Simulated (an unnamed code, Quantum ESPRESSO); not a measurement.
# Gate doping of 1T-SnCl2, 1 layer, part 3 of 7

Aim: where the induced charge goes and how the bands change when 1T-SnCl2, 1 layer is doped by a gate.

Quantum ESPRESSO 7.5; plane-wave DFT, LDA, GBRV ultrasoft pseudopotentials; geometry by the unnamed code with PAW datasets.

So far. Step 3 (Ground state: neutral sheet, no gate): The run needed 17 iterations to bring the estimated error under 1e-07 Ry.

## Step 6: Bands along a path: neutral sheet, no gate

A bands run reads the converged density and follows the path given under K_POINTS.

File g0.bands.in:

```
&control
  prefix = 'g0.bands'
  outdir = './out'
  pseudo_dir = './pseudo'
  calculation = 'bands'
  tefield = .true.
  dipfield = .true.
/
&system
  ibrav = 0
  nat = 3
  ntyp = 2
  ecutwfc = 40
  ecutrho = 200
  occupations = 'smearing'
  smearing = 'fd'
  degauss = 0.004
  edir = 3
  emaxpos = 0.221759
  eopreg = 0.01
  eamp = 0.0
  nbnd = 20
/
&electrons
  conv_thr = 1e-07
  mixing_beta = 0.4
  electron_maxstep = 120
  mixing_mode = 'local-TF'
/
ATOMIC_SPECIES
  Cl  35.4500  cl_lda_v1.4.uspp.F.UPF
  Sn  118.7100  sn_lda_v1.4.uspp.F.UPF
CELL_PARAMETERS angstrom
  4.29113253603930 -0.00000000000000 0.00000000000000
  -2.14556626801965 3.71622978721598 -0.00000000000000
  0.00000000000000 -0.00000000000000 24.81193167830000
ATOMIC_POSITIONS crystal
  Cl  0.666666666667 0.333333333333 0.439856463370
  Sn  0.000000000000 0.000000000000 0.500000522520
  Cl  0.333333333333 0.666666666667 0.560143014109
K_POINTS crystal_b
4
  0.0000000000 0.0000000000 0.0000000000 14
  0.5000000000 0.0000000000 0.0000000000 14
  0.3333333333 0.3333333333 0.0000000000 14
  0.0000000000 0.0000000000 0.0000000000 1
```

The run is started by

```
cp -r out/g0.save out/g0.bands.save
cp out/g0.xml out/g0.bands.xml
OMP_NUM_THREADS=1 mpirun -n 4 pw.x -nk 4 -in g0.bands.in > g0.bands.out
```

The log of the run:

```text
[banner, memory and clock lines left out]
Program PWSCF v.7.5 starts

          URL

     Presently no symmetry can be used with electric field

     Atomic positions and unit cell read from directory:
     ./out/g0.bands.save/

     G-vector sticks info

     bravais-lattice index     =            0
     lattice parameter (alat)  =       8.1091  a.u.
     unit-cell volume          =    2670.1254 (a.u.)^3
     number of atoms/cell      =            3
     number of atomic types    =            2
     number of electrons       =        28.00
     number of Kohn-Sham states=           20
     kinetic-energy cutoff     =      40.0000  Ry
     charge density cutoff     =     200.0000  Ry
     Exchange-correlation=  SLA  PZ   NOGX NOGC
                           (   1   1   0   0   0   0   0)

     celldm(1)=   8.109065  celldm(2)=   0.000000  celldm(3)=   0.000000
     celldm(4)=   0.000000  celldm(5)=   0.000000  celldm(6)=   0.000000

     crystal axes: (cart. coord. in units of alat)
               a(1) = (   1.000000  -0.000000   0.000000 )
               a(2) = (  -0.500000   0.866025  -0.000000 )
               a(3) = (   0.000000  -0.000000   5.782141 )

     reciprocal axes: (cart. coord. in units 2 pi/alat)
               b(1) = (  1.000000  0.577350  0.000000 )
               b(2) = (  0.000000  1.154701  0.000000 )
               b(3) = (  0.000000  0.000000  0.172946 )

     PseudoPot. # 1 for Cl read from file:
     ./pseudo/cl_lda_v1.4.uspp.F.UPF
     Pseudo is Ultrasoft + core correction, Zval =  7.0
     Generated by new atomic code, or converted to UPF format
     Using radial grid of  909 points,  6 beta functions with:
                l(1) =   0
                l(2) =   0
                l(3) =   1
                l(4) =   1
                l(5) =   2
                l(6) =   2
     Q(r) pseudized with  8 coefficients,  rinner =    1.300   1.300   1.300
                                                       1.300   1.300

     PseudoPot. # 2 for Sn read from file:
     ./pseudo/sn_lda_v1.4.uspp.F.UPF
     Pseudo is Ultrasoft + core correction, Zval = 14.0
     Generated by new atomic code, or converted to UPF format
     Using radial grid of  891 points,  6 beta functions with:
                l(1) =   0
                l(2) =   0
                l(3) =   1
                l(4) =   1
                l(5) =   2
                l(6) =   2
     Q(r) pseudized with  8 coefficients,  rinner =    1.350   1.350   1.350
                                                       1.350   1.350

     atomic species   valence    mass     pseudopotential
     Cl                7.00    35.45000     Cl( 1.00)
     Sn               14.00   118.71000     Sn( 1.00)

     No symmetry found

   Cartesian axes

     site n.     atom                  positions (alat units)
         1        Cl     tau(   1) = (   0.5000000   0.2886751   2.5433119  )
         2        Sn     tau(   2) = (   0.0000000   0.0000000   2.8910733  )
         3        Cl     tau(   3) = (  -0.0000000   0.5773503   3.2388257  )

     number of k points=    43  Fermi-Dirac smearing, width (Ry)=  0.0040
                       cart. coord. in units 2pi/alat
        k(    1) = (   0.0000000   0.0000000   0.0000000), wk =   0.0465116
        k(    2) = (   0.0357143   0.0206197   0.0000000), wk =   0.0465116
        k(    3) = (   0.0714286   0.0412393   0.0000000), wk =   0.0465116
        k(    4) = (   0.1071429   0.0618590   0.0000000), wk =   0.0465116
        k(    5) = (   0.1428571   0.0824786   0.0000000), wk =   0.0465116
        k(    6) = (   0.1785714   0.1030983   0.0000000), wk =   0.0465116
        k(    7) = (   0.2142857   0.1237179   0.0000000), wk =   0.0465116
        k(    8) = (   0.2500000   0.1443376   0.0000000), wk =   0.0465116
        k(    9) = (   0.2857143   0.1649572   0.0000000), wk =   0.0465116
        k(   10) = (   0.3214286   0.1855769   0.0000000), wk =   0.0465116
        k(   11) = (   0.3571429   0.2061965   0.0000000), wk =   0.0465116
        k(   12) = (   0.3928571   0.2268162   0.0000000), wk =   0.0465116
        k(   13) = (   0.4285714   0.2474358   0.0000000), wk =   0.0465116
        k(   14) = (   0.4642857   0.2680555   0.0000000), wk =   0.0465116
        k(   15) = (   0.5000000   0.2886751   0.0000000), wk =   0.0465116
        k(   16) = (   0.4880952   0.3092948   0.0000000), wk =   0.0465116
        k(   17) = (   0.4761905   0.3299144   0.0000000), wk =   0.0465116
        k(   18) = (   0.4642857   0.3505341   0.0000000), wk =   0.0465116
        k(   19) = (   0.4523810   0.3711537   0.0000000), wk =   0.0465116
        k(   20) = (   0.4404762   0.3917734   0.0000000), wk =   0.0465116
        k(   21) = (   0.4285714   0.4123930   0.0000000), wk =   0.0465116
        k(   22) = (   0.4166667   0.4330127   0.0000000), wk =   0.0465116
        k(   23) = (   0.4047619   0.4536324   0.0000000), wk =   0.0465116
        k(   24) = (   0.3928571   0.4742520   0.0000000), wk =   0.0465116
        k(   25) = (   0.3809524   0.4948717   0.0000000), wk =   0.0465116
        k(   26) = (   0.3690476   0.5154913   0.0000000), wk =   0.0465116
        k(   27) = (   0.3571429   0.5361110   0.0000000), wk =   0.0465116
        k(   28) = (   0.3452381   0.5567306   0.0000000), wk =   0.0465116
        k(   29) = (   0.3333333   0.5773503   0.0000000), wk =   0.0465116
        k(   30) = (   0.3095238   0.5361110   0.0000000), wk =   0.0465116
        k(   31) = (   0.2857143   0.4948717   0.0000000), wk =   0.0465116
        k(   32) = (   0.2619048   0.4536324   0.0000000), wk =   0.0465116
        k(   33) = (   0.2380952   0.4123930   0.0000000), wk =   0.0465116
        k(   34) = (   0.2142857   0.3711537   0.0000000), wk =   0.0465116
        k(   35) = (   0.1904762   0.3299144   0.0000000), wk =   0.0465116
        k(   36) = (   0.1666667   0.2886751   0.0000000), wk =   0.0465116
        k(   37) = (   0.1428571   0.2474358   0.0000000), wk =   0.0465116
        k(   38) = (   0.1190476   0.2061965   0.0000000), wk =   0.0465116
        k(   39) = (   0.0952381   0.1649572   0.0000000), wk =   0.0465116
        k(   40) = (   0.0714286   0.1237179   0.0000000), wk =   0.0465116
        k(   41) = (   0.0476190   0.0824786   0.0000000), wk =   0.0465116
        k(   42) = (   0.0238095   0.0412393   0.0000000), wk =   0.0465116
        k(   43) = (   0.0000000   0.0000000   0.0000000), wk =   0.0465116

     Dense  grid:   127687 G-vectors     FFT dimensions: (  40,  40, 216)

     Smooth grid:    91365 G-vectors     FFT dimensions: (  36,  36, 192)

     The potential is recalculated from file :
     ./out/g0.bands.save/charge-density

[...]
-25.1586 -25.1447 -25.1421 -25.1291 -25.1167 -18.5545 -18.3458 -10.8619
    -8.1632  -7.4490  -7.0373  -6.5023  -6.3798  -5.0945  -1.6049  -0.1038
    -0.0910   2.1376   3.0243   3.1555

          k = 0.4286 0.2474 0.0000 ( 11412 PWs)   bands (ev):

   -25.1598 -25.1445 -25.1422 -25.1290 -25.1159 -18.5269 -18.3463 -10.9039
    -8.2251  -7.4820  -7.0390  -6.5066  -6.3859  -5.1176  -1.5849  -0.0695
     0.0063   2.0898   3.2488   3.2946

          k = 0.4643 0.2681 0.0000 ( 11414 PWs)   bands (ev):

   -25.1605 -25.1443 -25.1422 -25.1289 -25.1154 -18.5084 -18.3479 -10.9302
    -8.2626  -7.5021  -7.0385  -6.5095  -6.3902  -5.1336  -1.5726  -0.0491
     0.0642   2.0613   3.3822   3.4723

          k = 0.5000 0.2887 0.0000 ( 11418 PWs)   bands (ev):

   -25.1607 -25.1443 -25.1422 -25.1289 -25.1152 -18.5018 -18.3488 -10.9392
    -8.2752  -7.5089  -7.0381  -6.5105  -6.3917  -5.1393  -1.5684  -0.0423
     0.0833   2.0518   3.4188   3.5768

          k = 0.4881 0.3093 0.0000 ( 11404 PWs)   bands (ev):

   -25.1607 -25.1443 -25.1423 -25.1289 -25.1152 -18.5010 -18.3489 -10.9393
    -8.2730  -7.5167  -7.0424  -6.5118  -6.3905  -5.1330  -1.5576  -0.0467
     0.0813   2.0589   3.4179   3.5787

          k = 0.4762 0.3299 0.0000 ( 11428 PWs)   bands (ev):

   -25.1605 -25.1442 -25.1425 -25.1288 -25.1154 -18.4988 -18.3492 -10.9396
    -8.2663  -7.5395  -7.0554  -6.5155  -6.3871  -5.1147  -1.5256  -0.0596
     0.0753   2.0804   3.4150   3.5842

          k = 0.4643 0.3505 0.0000 ( 11442 PWs)   bands (ev):

   -25.1601 -25.1441 -25.1428 -25.1287 -25.1157 -18.4952 -18.3498 -10.9401
    -8.2553  -7.5750  -7.0773  -6.5203  -6.3823  -5.0858  -1.4736  -0.0801
     0.0652   2.1163   3.4099   3.5930

          k = 0.4524 0.3712 0.0000 ( 11440 PWs)   bands (ev):

   -25.1596 -25.1439 -25.1432 -25.1285 -25.1161 -18.4903 -18.3507 -10.9409
    -8.2401  -7.6201  -7.1082  -6.5249  -6.3774  -5.0488  -1.4036  -0.1066
     0.0511   2.1665   3.4021   3.6043

          k = 0.4405 0.3918 0.0000 ( 11436 PWs)   bands (ev):

   -25.1591 -25.1438 -25.1437 -25.1283 -25.1166 -18.4841 -18.3519 -10.9421
    -8.2210  -7.6715  -7.1477  -6.5278  -6.3733  -5.0063  -1.3181  -0.1377
     0.0330   2.2310   3.3913   3.6167

          k = 0.4286 0.4124 0.0000 ( 11410 PWs)   bands (ev):

   -25.1584 -25.1444 -25.1434 -25.1280 -25.1172 -18.4767 -18.3536 -10.9436
    -8.1982  -7.7258  -7.1946  -6.5280  -6.3707  -4.9613  -1.2200  -0.1715
     0.0109   2.3096   3.3775   3.6280

          k = 0.4167 0.4330 0.0000 ( 11416 PWs)   bands (ev):

   -25.1576 -25.1452 -25.1432 -25.1277 -25.1179 -18.4684 -18.3559 -10.9456
    -8.1722  -7.7801  -7.2474  -6.5250  -6.3703  -4.9166  -1.1126  -0.2064
    -0.0151   2.4019   3.3606   3.6351

          k = 0.4048 0.4536 0.0000 ( 11410 PWs)   bands (ev):

   -25.1568 -25.1460 -25.1429 -25.1272 -25.1186 -18.4592 -18.3588 -10.9480
    -8.1438  -7.8319  -7.3038  -6.5188  -6.3722  -4.8748  -0.9994  -0.2411
    -0.0450   2.5071   3.3409   3.6335

          k = 0.3929 0.4743 0.0000 ( 11402 PWs)   bands (ev):

   -25.1559 -25.1469 -25.1427 -25.1267 -25.1194 -18.4493 -18.3624 -10.9507
    -8.1137  -7.8790  -7.3610  -6.5095  -6.3766  -4.8377  -0.8837  -0.2746
    -0.0785   2.6238   3.3191   3.6181

          k = 0.3810 0.4949 0.0000 ( 11392 PWs)   bands (ev):

   -25.1551 -25.1478 -25.1425 -25.1261 -25.1201 -18.4389 -18.3670 -10.9536
    -8.0834  -7.9199  -7.4160  -6.4977  -6.3835  -4.8069  -0.7692  -0.3064
    -0.1153   2.7497   3.2960   3.5849

          k = 0.3690 0.5155 0.0000 ( 11406 PWs)   bands (ev):

   -25.1542 -25.1487 -25.1423 -25.1255 -25.1209 -18.4283 -18.3726 -10.9565
    -8.0546  -7.9534  -7.4654  -6.4838  -6.3930  -4.7830  -0.6595  -0.3364
    -0.1546   2.8811   3.2728   3.5333

          k = 0.3571 0.5361 0.0000 ( 11418 PWs)   bands (ev):

   -25.1533 -25.1497 -25.1422 -25.1248 -25.1217 -18.4176 -18.3794 -10.9590
    -8.0299  -7.9788  -7.5051  -6.4684  -6.4048  -4.7664  -0.5587  -0.3650
    -0.1949   3.0119   3.2518   3.4658

          k = 0.3452 0.5567 0.0000 ( 11422 PWs)   bands (ev):

   -25.1524 -25.1506 -25.1421 -25.1241 -25.1225 -18.4070 -18.3874 -10.9609
    -8.0121  -7.9955  -7.5311  -6.4520  -6.4189  -4.7569  -0.4735  -0.3926
    -0.2317   3.1257   3.2444   3.3867

          k = 0.3333 0.5774 0.0000 ( 11412 PWs)   bands (ev):

   -25.1515 -25.1515 -25.1421 -25.1233 -25.1233 -18.3975 -18.3959 -10.9616
    -8.0038  -8.0032  -7.5402  -6.4353  -6.4348  -4.7539  -0.4201  -0.4201
    -0.2502   3.1660   3.2997   3.3008

          k = 0.3095 0.5361 0.0000 ( 11432 PWs)   bands (ev):

   -25.1531 -25.1498 -25.1422 -25.1248 -25.1218 -18.4197 -18.3779 -10.9578
    -8.0117  -7.9943  -7.5066  -6.4721  -6.4015  -4.7641  -0.4780  -0.4612
    -0.1834   3.1181   3.1341   3.4696

          k = 0.2857 0.4949 0.0000 ( 11422 PWs)   bands (ev):

   -25.1542 -25.1483 -25.1424 -25.1261 -25.1206 -18.4486 -18.3627 -10.9437
    -8.0313  -7.9551  -7.4239  -6.5129  -6.3710  -4.7891  -0.5752  -0.5447
    -0.1021   2.9391   3.0891   3.5627

          k = 0.2619 0.4536 0.0000 ( 11412 PWs)   bands (ev):

   -25.1548 -25.1470 -25.1428 -25.1271 -25.1197 -18.4832 -18.3519 -10.9163
    -8.0362  -7.8921  -7.3167  -6.5528  -6.3463  -4.8219  -0.7075  -0.6237
    -0.0558   2.7792   3.0359   3.5937

          k = 0.2381 0.4124 0.0000 ( 11428 PWs)   bands (ev):

   -25.1549 -25.1461 -25.1432 -25.1280 -25.1193 -18.5228 -18.3464 -10.8743
    -8.0125  -7.8125  -7.2000  -6.5870  -6.3291  -4.8570  -0.8520  -0.7146
    -0.0451   2.6537   2.9647   3.4358

          k = 0.2143 0.3712 0.0000 ( 11438 PWs)   bands (ev):

   -25.1543 -25.1457 -25.1432 -25.1287 -25.1194 -18.5664 -18.3461 -10.8177
    -7.9547  -7.7230  -7.0828  -6.6110  -6.3199  -4.8921  -1.0080  -0.8126
    -0.0675   2.5760   2.8652   3.1287

          k = 0.1905 0.3299 0.0000 ( 11412 PWs)   bands (ev):

   -25.1531 -25.1460 -25.1428 -25.1291 -25.1201 -18.6124 -18.3508 -10.7491
    -7.8616  -7.6282  -6.9711  -6.6220  -6.3183  -4.9279  -1.1767  -0.9087
    -0.1223   2.5560   2.7341   2.8524

          k = 0.1667 0.2887 0.0000 ( 11394 PWs)   bands (ev):

   -25.1515 -25.1467 -25.1423 -25.1294 -25.1212 -18.6590 -18.3597 -10.6725
    -7.7355  -7.5294  -6.8697  -6.6205  -6.3227  -4.9684  -1.3600  -0.9913
    -0.2080   2.5695   2.5780   2.6457

          k = 0.1429 0.2474 0.0000 ( 11382 PWs)   bands (ev):

   -25.1495 -25.1475 -25.1418 -25.1294 -25.1226 -18.7042 -18.3716 -10.5929
    -7.5811  -7.4243  -6.7826  -6.6099  -6.3304  -5.0201  -1.5593  -1.0470
    -0.3185   2.4017   2.4094   2.7287

          k = 0.1190 0.2062 0.0000 ( 11374 PWs)   bands (ev):

   -25.1484 -25.1474 -25.1414 -25.1294 -25.1242 -18.7462 -18.3851 -10.5162
    -7.4061  -7.3091  -6.7130  -6.5955  -6.3386  -5.0901  -1.7730  -1.0651
    -0.4417   2.2399   2.2447   2.7605

          k = 0.0952 0.1650 0.0000 ( 11356 PWs)   bands (ev):

   -25.1492 -25.1454 -25.1412 -25.1293 -25.1257 -18.7833 -18.3987 -10.4475
    -7.2212  -7.1814  -6.6626  -6.5823  -6.3449  -5.1821  -1.9936  -1.0410
    -0.5623   2.0785   2.1218   2.5970

          k = 0.0714 0.1237 0.0000 ( 11349 PWs)   bands (ev):

   -25.1500 -25.1435 -25.1410 -25.1291 -25.1270 -18.8137 -18.4110 -10.3909
    -7.0434  -7.0406  -6.6313  -6.5749  -6.3486  -5.2929  -2.2055  -0.9809
    -0.6668   1.9311   2.0296   2.4640

          k = 0.0476 0.0825 0.0000 ( 11339 PWs)   bands (ev):

   -25.1506 -25.1421 -25.1409 -25.1290 -25.1280 -18.8364 -18.4208 -10.3492
    -6.9041  -6.8822  -6.6163  -6.5779  -6.3517  -5.4079  -2.3858  -0.9035
    -0.7459   1.8063   1.9650   2.3648

          k = 0.0238 0.0412 0.0000 ( 11399 PWs)   bands (ev):

   -25.1510 -25.1412 -25.1409 -25.1289 -25.1286 -18.8504 -18.4271 -10.3238
    -6.7826  -6.7671  -6.6142  -6.5962  -6.3557  -5.5003  -2.5085  -0.8374
    -0.7947   1.7188   1.9264   2.3032

          k = 0.0000 0.0000 0.0000 ( 11417 PWs)   bands (ev):

   -25.1511 -25.1409 -25.1409 -25.1288 -25.1288 -18.8551 -18.4292 -10.3153
    -6.7215  -6.7215  -6.6176  -6.6176  -6.3581  -5.5368  -2.5522  -0.8112
    -0.8112   1.6866   1.9136   2.2823

     XML data file, pseudopotentials, collected wavefunctions

[key lines of the parts left out:]
Dipole field          0.0000 Ry au,
```

Read from the output:

* valence top, on the run's zero: -4.754 eV
* conduction bottom, on the run's zero: -2.552 eV

Band numbers count within the set of bands kept for display. The electronic bands at the labelled points (eV, zero at the highest filled level of the SCF mesh; v1 is the highest filled band, c1 the lowest empty one):

```tsv
point	v4	v3	v2	v1	c1	c2	c3	c4
Γ	-1.86	-1.86	-1.60	-0.78	2.20	3.94	3.94	6.44
M	-2.28	-1.76	-1.64	-0.38	3.19	4.71	4.84	6.81
K	-2.79	-1.68	-1.68	0.00	4.33	4.33	4.50	7.92
Γ	-1.86	-1.86	-1.60	-0.78	2.20	3.94	3.94	6.44
```

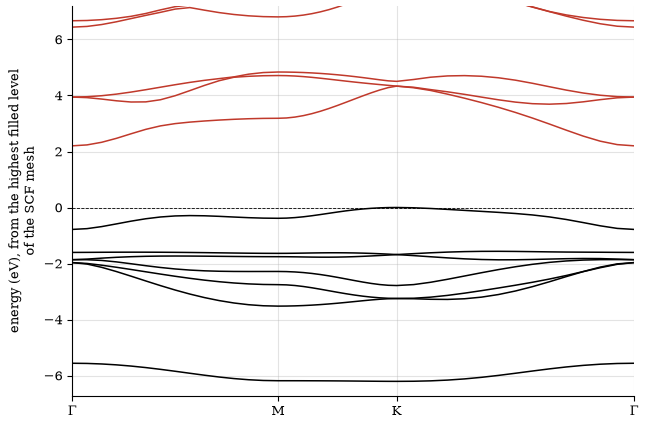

Electronic bands along the path; lines of filled and empty bands in two colours.

Along this path the valence top lies at K and the conduction bottom at Γ.

[end of part 3 of 7]

[Logs are printed without paths, hosts, clocks, repeated set-up lines and the standing remarks that a program may print on its own settings, such as how far it seeks lower states.]

[Hosts, paths, dates, database ids (printed as entryN), source tags and the programs' standing remarks are cut or masked in the printed files.]

[Maps of the electrostatic potential energy from the unnamed code leave out the sawtooth potential of an applied field or a dipole correction, so their vacuum need not be flat; planar profiles and work functions include it.]
